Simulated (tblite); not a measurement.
# Geometry relaxation, with input and output: C$_{7}$H$_{12}$BN

- system: C$_{7}$H$_{12}$BN
- method: GFN2-xTB geometry optimisation, gas phase (tblite 0.8.0)

It belongs to a series of runs on one base structure; here: constitutional isomer.

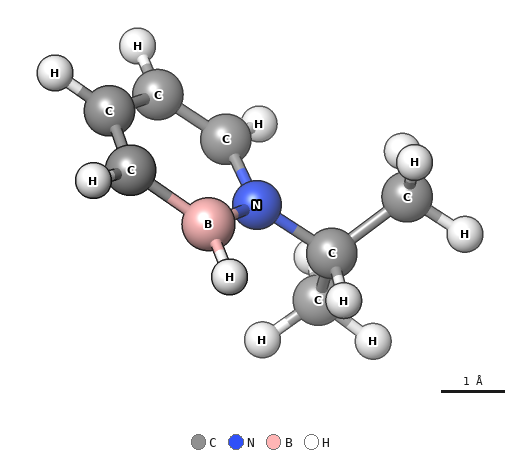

*The input geometry (ball-and-stick view, seen at a tilt).*

Bond lengths as drawn: B–C 1.55 Å, B–H 1.18 Å, B–N 1.52 Å, C–C 1.34 to 1.54 Å, C–H 1.08 to 1.12 Å and C–N 1.45 to 1.48 Å.

Input file:
```
{"job": {"kind": "relax", "xc": "GFN2-xTB", "basis": "xTB"}, "charge": 0, "multiplicity": 1}
C     -1.922000    -1.192800     0.657200
C     -1.358700    -0.225200    -0.397500
C     -2.034700     1.133800    -0.325000
N      0.101200    -0.079500    -0.227000
B      1.053400    -0.517500    -1.331900
C      2.573000    -0.327100    -1.070200
C      2.970900     0.191400     0.098100
C      2.010000     0.591800     1.158000
C      0.681100     0.451200     0.994300
H     -1.829300    -0.778000     1.687600
H     -3.011700    -1.369700     0.455900
H     -1.403400    -2.167400     0.609200
H     -1.584800    -0.663300    -1.378100
H     -1.936400     1.594600     0.675000
H     -3.128600     1.036600    -0.556000
H     -1.596200     1.820200    -1.068600
H      0.660300    -0.963400    -2.354300
H      3.303800    -0.614500    -1.817600
H      4.027100     0.323400     0.297700
H      2.390700     0.999800     2.085800
H      0.025400     0.772600     1.807100
```

The first line tells a small driver script what to run in tblite; the rest is the geometry in Å.

Run on 1 CPU thread, shared host.

Launched with:
```bash
OMP_NUM_THREADS=1 python <driver script> task.json out
```

What the program printed:
```
step      E/eV     max force
  0    -687.49749    2.811
  1    -687.81955    1.217
  2    -687.92044    1.075
  3    -688.00573    0.748
  4    -688.06179    0.349
  5    -688.07488    0.341
  6    -688.09110    0.298
  7    -688.10294    0.291
  8    -688.11118    0.186
  9    -688.11601    0.145
 10    -688.11958    0.158
 11    -688.12188    0.143
 12    -688.12321    0.086
 13    -688.12412    0.066
 14    -688.12507    0.080
 15    -688.12601    0.071
 16    -688.12675    0.072
 17    -688.12730    0.058
 18    -688.12780    0.061
 19    -688.12834    0.063
 20    -688.12887    0.057
 21    -688.12937    0.043
 22    -688.12983    0.052
 23    -688.13025    0.064
 24    -688.13055    0.050
 25    -688.13072    0.023
 26    -688.13081    0.020
 27    -688.13088    0.017
 28    -688.13094    0.019
 29    -688.13100    0.021
 30    -688.13106    0.018
 31    -688.13109    0.009
```

Trajectory as extended XYZ (Å, eV, eV/Å), 11 of the 32 frames kept, from step=0 to step=31:
```
21
Properties=species:S:1:pos:R:3:forces:R:3 step=0 energy=-687.49749
C    -1.9220   -1.1928    0.6572   -0.6690  -0.1580   0.3600
C    -1.3587   -0.2252   -0.3975    0.5280  -0.0850   0.8280
C    -2.0347    1.1338   -0.3250   -0.8560   0.6340  -0.0600
N     0.1012   -0.0795   -0.2270    2.4870  -0.0540  -0.0780
B     1.0534   -0.5175   -1.3319   -0.7560   0.8020   1.7330
C     2.5730   -0.3271   -1.0702   -1.5850  -0.3170  -0.4760
C     2.9709    0.1914    0.0981   -0.7000   0.7280   1.8790
C     2.0100    0.5918    1.1580    1.2990  -0.6320  -1.5940
C     0.6811    0.4512    0.9943   -1.4320  -0.8920  -2.2490
H    -1.8293   -0.7780    1.6876   -0.0220  -0.3390  -0.7810
H    -3.0117   -1.3697    0.4559    0.9550   0.1550   0.2100
H    -1.4034   -2.1674    0.6092   -0.2240   0.5490   0.0580
H    -1.5848   -0.6633   -1.3781    0.4710   0.0970   0.0530
H    -1.9364    1.5946    0.6750   -0.0380  -0.2660  -0.5140
H    -3.1286    1.0366   -0.5560    0.9480   0.0730   0.2430
H    -1.5962    1.8202   -1.0686   -0.1590  -0.2910   0.3350
H     0.6603   -0.9634   -2.3543   -0.2000   0.1410   0.3960
H     3.3038   -0.6145   -1.8176    0.0280   0.0680   0.1330
H     4.0271    0.3234    0.2977   -0.0090   0.1230   0.2450
H     2.3907    0.9998    2.0858    0.0080  -0.0760  -0.1840
H     0.0254    0.7726    1.8071   -0.0720  -0.2590  -0.5360
21
Properties=species:S:1:pos:R:3:forces:R:3 step=3 energy=-688.00573
C    -1.9271   -1.1914    0.6631    0.3110   0.2160  -0.1940
C    -1.3268   -0.2227   -0.3693    0.0540   0.0730  -0.1040
C    -2.0415    1.1428   -0.3234    0.3830  -0.2810   0.0550
N     0.1535   -0.0869   -0.2307   -0.6900  -0.1020  -0.0960
B     1.0303   -0.4925   -1.2825    0.0740  -0.1610  -0.3980
C     2.5196   -0.3262   -1.0582    0.2370   0.0340   0.0450
C     2.9512    0.2001    0.1264    0.0960  -0.1030  -0.2090
C     2.0168    0.5730    1.1152   -0.0100   0.0490   0.1000
C     0.6704    0.4250    0.9185    0.0930   0.1420   0.3300
H    -1.8309   -0.7922    1.6612    0.0320   0.0640   0.2840
H    -2.9786   -1.3625    0.4627   -0.0740   0.0750  -0.0870
H    -1.4140   -2.1436    0.6134    0.1070  -0.1360   0.0220
H    -1.5488   -0.6529   -1.3621    0.4560   0.1110   0.2090
H    -1.9401    1.5877    0.6568   -0.0020   0.1350   0.1870
H    -3.0977    1.0370   -0.5471   -0.0220  -0.1270   0.0040
H    -1.6031    1.8103   -1.0560    0.0730   0.0880  -0.0780
H     0.6464   -0.9477   -2.3133   -0.2490   0.1680   0.4330
H     3.2870   -0.6057   -1.7964   -0.4580   0.1260   0.3320
H     4.0156    0.3303    0.3129   -0.1880   0.0490   0.1350
H     2.3813    0.9870    2.0560   -0.2010  -0.1220  -0.2830
H     0.0274    0.7479    1.7524   -0.0240  -0.2970  -0.6860
21
Properties=species:S:1:pos:R:3:forces:R:3 step=6 energy=-688.09110
C    -1.9099   -1.1810    0.6610   -0.0490  -0.1080   0.1660
C    -1.3152   -0.2167   -0.3654    0.0980  -0.0350   0.0500
C    -2.0210    1.1365   -0.3172   -0.0750   0.1910   0.0280
N     0.1415   -0.0940   -0.2386    0.2360   0.0330  -0.0240
B     1.0272   -0.4922   -1.2839   -0.0770  -0.0080   0.0350
C     2.5092   -0.3228   -1.0490   -0.0970  -0.0140  -0.0260
C     2.9508    0.1969    0.1239   -0.0490   0.0460   0.0990
C     2.0133    0.5682    1.1036   -0.1310  -0.0050   0.0070
C     0.6742    0.4183    0.9008   -0.0170  -0.0520  -0.0650
H    -1.8271   -0.7912    1.6743    0.0490  -0.0050  -0.0310
H    -2.9684   -1.3501    0.4556    0.1220   0.0900  -0.0360
H    -1.4062   -2.1457    0.6161    0.0490   0.0670   0.0110
H    -1.4978   -0.6447   -1.3511    0.0840  -0.0540  -0.1670
H    -1.9395    1.5958    0.6657    0.0540   0.0060  -0.0070
H    -3.0824    1.0228   -0.5425    0.1180  -0.0880   0.0290
H    -1.5971    1.8131   -1.0570    0.0610  -0.0080   0.0430
H     0.6108   -0.9347   -2.2777   -0.2560  -0.0680  -0.1370
H     3.2536   -0.5974   -1.7754    0.1130  -0.0900  -0.2360
H     4.0019    0.3374    0.3308    0.0870   0.0180   0.0500
H     2.3635    0.9779    2.0343   -0.0360   0.0710   0.1530
H     0.0096    0.7205    1.6916   -0.2840   0.0130   0.0580
21
Properties=species:S:1:pos:R:3:forces:R:3 step=9 energy=-688.11601
C    -1.9011   -1.1823    0.6709    0.0750   0.0740  -0.1000
C    -1.3056   -0.2169   -0.3645    0.0980  -0.0010  -0.0040
C    -2.0122    1.1449   -0.3116    0.0760  -0.1180  -0.0170
N     0.1497   -0.0937   -0.2441    0.0240  -0.0150   0.0280
B     1.0222   -0.4978   -1.2917    0.0010  -0.0100  -0.0510
C     2.5062   -0.3237   -1.0515    0.0160  -0.0230  -0.0370
C     2.9470    0.1982    0.1274   -0.0890  -0.0110  -0.0310
C     2.0046    0.5694    1.1074   -0.0360   0.0190   0.0750
C     0.6673    0.4144    0.8991   -0.0510   0.0400   0.0530
H    -1.8188   -0.7887    1.6841    0.0320  -0.0410  -0.0990
H    -2.9560   -1.3350    0.4470    0.0620  -0.0020   0.0440
H    -1.3938   -2.1451    0.6191   -0.0080   0.0760   0.0470
H    -1.4665   -0.6459   -1.3613   -0.0790   0.0350   0.0910
H    -1.9321    1.6030    0.6736    0.0390  -0.0280  -0.0820
H    -3.0672    1.0057   -0.5383    0.0230   0.0300   0.0160
H    -1.5854    1.8166   -1.0548    0.0090  -0.0060   0.0750
H     0.5649   -0.9373   -2.2788   -0.0340  -0.0050  -0.0020
H     3.2469   -0.6029   -1.7900    0.0220  -0.0040  -0.0200
H     4.0020    0.3417    0.3432   -0.1070  -0.0190  -0.0280
H     2.3496    0.9824    2.0432   -0.0510   0.0120   0.0290
H    -0.0305    0.7099    1.6712   -0.0220  -0.0010   0.0130
21
Properties=species:S:1:pos:R:3:forces:R:3 step=12 energy=-688.12321
C    -1.8922   -1.1771    0.6658    0.0200  -0.0150   0.0110
C    -1.2943   -0.2170   -0.3650   -0.0370   0.0070  -0.0280
C    -2.0037    1.1386   -0.3118    0.0170   0.0250  -0.0050
N     0.1565   -0.0951   -0.2436   -0.0240  -0.0060  -0.0140
B     1.0210   -0.5001   -1.2977    0.0140  -0.0020  -0.0020
C     2.5051   -0.3263   -1.0563   -0.0220  -0.0010  -0.0090
C     2.9358    0.1979    0.1268   -0.0390  -0.0130  -0.0080
C     1.9977    0.5708    1.1136   -0.0030  -0.0030  -0.0200
C     0.6614    0.4166    0.9030   -0.0040  -0.0030   0.0020
H    -1.8121   -0.7906    1.6778    0.0470   0.0530   0.0280
H    -2.9462   -1.3306    0.4484   -0.0060  -0.0030  -0.0110
H    -1.3895   -2.1387    0.6241    0.0570  -0.0450  -0.0090
H    -1.4665   -0.6437   -1.3573   -0.0370  -0.0120  -0.0190
H    -1.9251    1.6016    0.6685    0.0440  -0.0220   0.0350
H    -3.0595    1.0034   -0.5356    0.0150   0.0000  -0.0050
H    -1.5800    1.8170   -1.0473    0.0400   0.0140  -0.0240
H     0.5485   -0.9389   -2.2799    0.0190   0.0100   0.0250
H     3.2483   -0.6048   -1.7960   -0.0090   0.0290   0.0660
H     3.9904    0.3409    0.3435   -0.0830  -0.0110  -0.0200
H     2.3407    0.9854    2.0499   -0.0190  -0.0040  -0.0070
H    -0.0454    0.7076    1.6687    0.0090   0.0040   0.0120
21
Properties=species:S:1:pos:R:3:forces:R:3 step=16 energy=-688.12675
C    -1.8838   -1.1781    0.6666   -0.0010   0.0020   0.0070
C    -1.2940   -0.2178   -0.3693   -0.0130  -0.0190   0.0050
C    -1.9956    1.1408   -0.3124    0.0020  -0.0020   0.0060
N     0.1553   -0.0962   -0.2457   -0.0300   0.0000  -0.0100
B     1.0185   -0.5014   -1.2999   -0.0440   0.0000   0.0070
C     2.4984   -0.3274   -1.0586   -0.0090   0.0090   0.0280
C     2.9214    0.1959    0.1261    0.0170   0.0160   0.0220
C     1.9896    0.5712    1.1148   -0.0370  -0.0070  -0.0020
C     0.6546    0.4160    0.9031   -0.0330  -0.0100  -0.0190
H    -1.7979   -0.7820    1.6764    0.0190  -0.0080  -0.0250
H    -2.9390   -1.3299    0.4488    0.0260  -0.0300   0.0370
H    -1.3766   -2.1404    0.6251    0.0000   0.0410  -0.0010
H    -1.4745   -0.6452   -1.3601    0.0010  -0.0040  -0.0140
H    -1.9113    1.5958    0.6718    0.0200  -0.0040  -0.0050
H    -3.0514    1.0042   -0.5351    0.0060   0.0470  -0.0010
H    -1.5686    1.8196   -1.0474    0.0110  -0.0120   0.0110
H     0.5430   -0.9387   -2.2777   -0.0050  -0.0180  -0.0400
H     3.2501   -0.6008   -1.7881    0.0130  -0.0030  -0.0090
H     3.9721    0.3386    0.3405    0.0690   0.0100   0.0190
H     2.3320    0.9858    2.0511   -0.0040  -0.0060  -0.0130
H    -0.0513    0.7069    1.6695   -0.0090  -0.0010  -0.0030
21
Properties=species:S:1:pos:R:3:forces:R:3 step=19 energy=-688.12834
C    -1.8801   -1.1786    0.6678    0.0060   0.0210  -0.0290
C    -1.2975   -0.2201   -0.3720   -0.0140   0.0190  -0.0240
C    -1.9919    1.1421   -0.3121    0.0020  -0.0220  -0.0040
N     0.1499   -0.0969   -0.2485    0.0040  -0.0150  -0.0100
B     1.0131   -0.5023   -1.3009    0.0490  -0.0080  -0.0320
C     2.4945   -0.3268   -1.0565    0.0230  -0.0020  -0.0090
C     2.9178    0.1970    0.1285    0.0250  -0.0010  -0.0080
C     1.9820    0.5705    1.1146    0.0290  -0.0030  -0.0070
C     0.6474    0.4145    0.9011    0.0190   0.0100   0.0110
H    -1.7879   -0.7780    1.6739    0.0050  -0.0050   0.0180
H    -2.9338   -1.3348    0.4545   -0.0330  -0.0360   0.0400
H    -1.3692   -2.1371    0.6252    0.0190  -0.0070   0.0050
H    -1.4791   -0.6468   -1.3638   -0.0030   0.0030   0.0160
H    -1.9016    1.5925    0.6736    0.0040   0.0070  -0.0110
H    -3.0476    1.0121   -0.5351   -0.0230   0.0500   0.0050
H    -1.5609    1.8191   -1.0464    0.0110  -0.0100   0.0160
H     0.5410   -0.9409   -2.2819    0.0060   0.0000   0.0020
H     3.2515   -0.5987   -1.7839   -0.0480   0.0030   0.0150
H     3.9715    0.3388    0.3416   -0.0250   0.0070   0.0190
H     2.3270    0.9850    2.0498   -0.0290  -0.0010   0.0060
H    -0.0551    0.7067    1.6700   -0.0260  -0.0100  -0.0200
21
Properties=species:S:1:pos:R:3:forces:R:3 step=22 energy=-688.12983
C    -1.8764   -1.1776    0.6671   -0.0140  -0.0370   0.0330
C    -1.3016   -0.2209   -0.3766    0.0140  -0.0100   0.0150
C    -1.9889    1.1421   -0.3123   -0.0150   0.0380  -0.0040
N     0.1466   -0.0994   -0.2528    0.0310   0.0060  -0.0050
B     1.0124   -0.5038   -1.3047    0.0050   0.0040   0.0150
C     2.4924   -0.3259   -1.0541    0.0020  -0.0010  -0.0100
C     2.9164    0.1981    0.1303   -0.0270  -0.0080  -0.0010
C     1.9769    0.5693    1.1134    0.0010   0.0100   0.0120
C     0.6424    0.4132    0.8981    0.0150  -0.0110  -0.0220
H    -1.7770   -0.7753    1.6723   -0.0080  -0.0010   0.0050
H    -2.9317   -1.3452    0.4671   -0.0070  -0.0050   0.0170
H    -1.3592   -2.1332    0.6258    0.0140  -0.0120  -0.0050
H    -1.4840   -0.6484   -1.3665   -0.0150  -0.0040  -0.0170
H    -1.8910    1.5899    0.6735   -0.0070   0.0080   0.0070
H    -3.0467    1.0282   -0.5341   -0.0140   0.0160   0.0060
H    -1.5511    1.8171   -1.0432    0.0150   0.0170  -0.0170
H     0.5400   -0.9433   -2.2861    0.0260   0.0090   0.0160
H     3.2478   -0.5969   -1.7797    0.0190  -0.0190  -0.0450
H     3.9692    0.3405    0.3464   -0.0240   0.0060   0.0110
H     2.3174    0.9840    2.0494   -0.0150   0.0090   0.0280
H    -0.0627    0.7043    1.6662    0.0050  -0.0150  -0.0370
21
Properties=species:S:1:pos:R:3:forces:R:3 step=25 energy=-688.13072
C    -1.8750   -1.1800    0.6691    0.0110   0.0010   0.0030
C    -1.3035   -0.2219   -0.3780   -0.0120  -0.0010   0.0100
C    -1.9878    1.1449   -0.3129    0.0130   0.0000   0.0030
N     0.1465   -0.1005   -0.2561   -0.0230  -0.0010  -0.0040
B     1.0135   -0.5044   -1.3063   -0.0090   0.0020   0.0060
C     2.4927   -0.3257   -1.0546    0.0090  -0.0030  -0.0040
C     2.9137    0.1980    0.1311    0.0000   0.0020   0.0010
C     1.9743    0.5697    1.1141   -0.0150  -0.0010   0.0000
C     0.6411    0.4116    0.8948   -0.0140  -0.0040  -0.0070
H    -1.7718   -0.7742    1.6727   -0.0080  -0.0120   0.0050
H    -2.9315   -1.3521    0.4767    0.0210   0.0030   0.0000
H    -1.3519   -2.1327    0.6258   -0.0070  -0.0040   0.0030
H    -1.4885   -0.6494   -1.3686   -0.0060   0.0070   0.0160
H    -1.8860    1.5899    0.6740   -0.0090   0.0130  -0.0020
H    -3.0476    1.0397   -0.5328    0.0190  -0.0010   0.0000
H    -1.5440    1.8179   -1.0430   -0.0060   0.0070  -0.0040
H     0.5424   -0.9438   -2.2870    0.0160  -0.0020  -0.0090
H     3.2470   -0.5979   -1.7819    0.0180  -0.0040  -0.0120
H     3.9648    0.3421    0.3505    0.0060   0.0010   0.0020
H     2.3099    0.9845    2.0524   -0.0030  -0.0010   0.0010
H    -0.0671    0.7012    1.6596   -0.0020  -0.0020  -0.0060
21
Properties=species:S:1:pos:R:3:forces:R:3 step=28 energy=-688.13094
C    -1.8737   -1.1806    0.6701    0.0010   0.0030   0.0020
C    -1.3048   -0.2220   -0.3774    0.0080   0.0070  -0.0010
C    -1.9865    1.1460   -0.3126   -0.0010   0.0030   0.0040
N     0.1448   -0.1009   -0.2574    0.0140  -0.0030  -0.0030
B     1.0133   -0.5044   -1.3063    0.0120  -0.0040  -0.0110
C     2.4935   -0.3260   -1.0551   -0.0010   0.0000   0.0010
C     2.9131    0.1981    0.1313    0.0030  -0.0010  -0.0040
C     1.9725    0.5695    1.1139    0.0040  -0.0050  -0.0100
C     0.6395    0.4109    0.8934    0.0010   0.0030   0.0050
H    -1.7714   -0.7752    1.6737    0.0010  -0.0070   0.0140
H    -2.9296   -1.3534    0.4787   -0.0040  -0.0010  -0.0060
H    -1.3508   -2.1333    0.6261    0.0020  -0.0030   0.0020
H    -1.4906   -0.6490   -1.3677   -0.0120   0.0000   0.0050
H    -1.8859    1.5915    0.6741   -0.0010   0.0130   0.0010
H    -3.0460    1.0422   -0.5326    0.0000  -0.0040  -0.0040
H    -1.5430    1.8187   -1.0434    0.0000  -0.0020   0.0030
H     0.5449   -0.9441   -2.2882    0.0060  -0.0020  -0.0070
H     3.2484   -0.5985   -1.7833   -0.0080   0.0060   0.0160
H     3.9643    0.3427    0.3517   -0.0040   0.0000   0.0010
H     2.3077    0.9843    2.0529   -0.0090  -0.0070  -0.0130
H    -0.0684    0.7004    1.6577   -0.0120   0.0020   0.0050
21
Properties=species:S:1:pos:R:3:forces:R:3 step=31 energy=-688.13109
C    -1.8725   -1.1807    0.6714   -0.0060  -0.0030   0.0050
C    -1.3049   -0.2214   -0.3767    0.0050  -0.0040   0.0040
C    -1.9854    1.1473   -0.3118   -0.0060   0.0030   0.0010
N     0.1449   -0.1017   -0.2589    0.0060   0.0010  -0.0020
B     1.0143   -0.5048   -1.3076   -0.0040  -0.0020  -0.0010
C     2.4940   -0.3261   -1.0553   -0.0050   0.0020   0.0030
C     2.9127    0.1981    0.1311   -0.0040   0.0000   0.0030
C     1.9710    0.5688    1.1127    0.0000   0.0020   0.0030
C     0.6381    0.4106    0.8924    0.0030  -0.0020  -0.0040
H    -1.7708   -0.7773    1.6761    0.0030  -0.0040   0.0010
H    -2.9282   -1.3547    0.4798   -0.0040   0.0030  -0.0040
H    -1.3497   -2.1337    0.6267    0.0030   0.0070   0.0000
H    -1.4941   -0.6486   -1.3661   -0.0050  -0.0010  -0.0030
H    -1.8857    1.5947    0.6741    0.0030   0.0050   0.0010
H    -3.0446    1.0439   -0.5330   -0.0080  -0.0050  -0.0010
H    -1.5419    1.8192   -1.0432    0.0060  -0.0010   0.0020
H     0.5478   -0.9448   -2.2903   -0.0010  -0.0020  -0.0060
H     3.2490   -0.5982   -1.7827    0.0050   0.0010   0.0030
H     3.9635    0.3432    0.3529    0.0010   0.0000   0.0000
H     2.3046    0.9834    2.0517    0.0030   0.0010   0.0020
H    -0.0710    0.6999    1.6563    0.0040  -0.0020  -0.0060
```

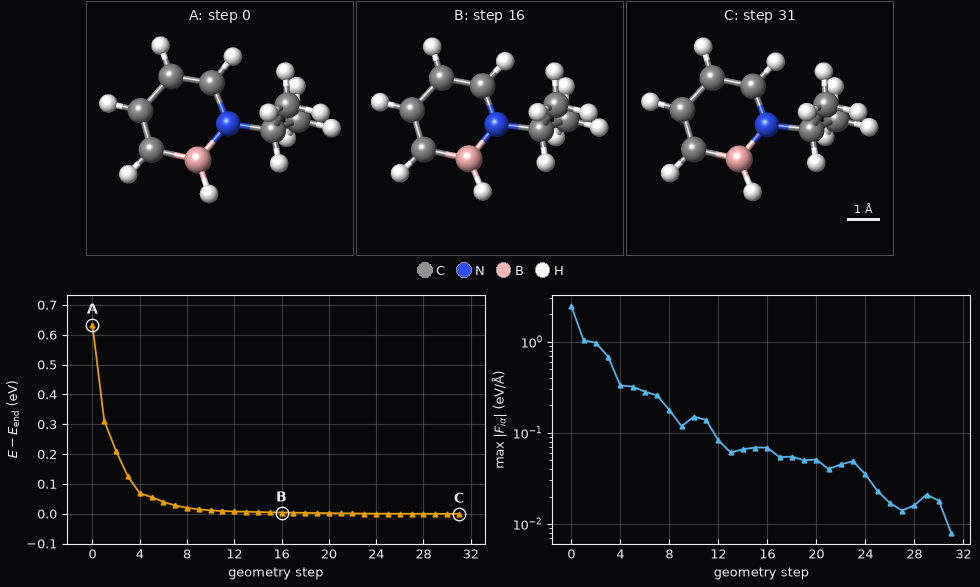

*Frames of the relaxation (ball-and-stick view, seen at a tilt) above the curves, on which the letters mark them (steps are counted from 0).*

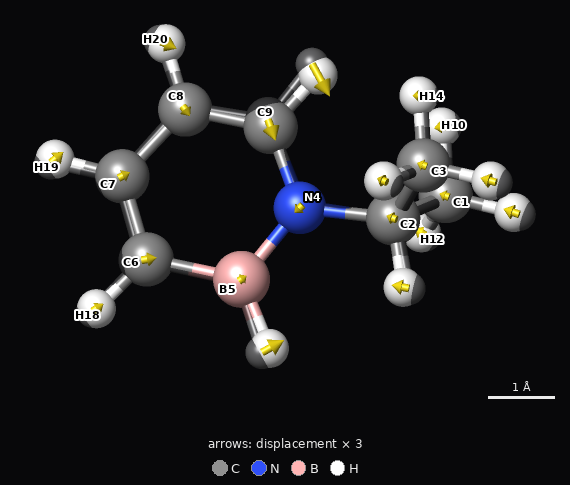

*Start (faint) and end (solid) with the displacements as yellow arrows, magnified 3 times (ball-and-stick view, seen at a tilt). The two geometries are laid on each other by the best rigid fit.*

H21 moves most after the best rigid fit: 0.19 Å. By element the largest moves are H 0.19 Å, C 0.12 Å, N 0.06 Å, B 0.05 Å. Among the contacts that change: N4–B5 1.523 → 1.421 Å, N4–C9 1.452 → 1.353 Å, C7–C8 1.486 → 1.410 Å, B5–C6 1.554 → 1.512 Å. Among the angles that change: C2–N4–C9 121.9° → 117.5°, N4–C2–H13 110.3° → 106.1°, C6–B5–H17 121.1° → 125.0°. The energy falls by 0.634 eV in 31 geometry steps. Largest force component: 2.5 eV/Å at the start, 0.008 eV/Å at the end. (Atoms are counted from 1 in the order of the input.)

Results in brief:

```csv
quantity,value
outcome,converged
total energy,−688.1311 eV
wall time,0.74 s
peak memory,0.18 GiB
```

Hardware: one thread of Intel Xeon at 2.5 GHz. The machine was shared with other jobs.
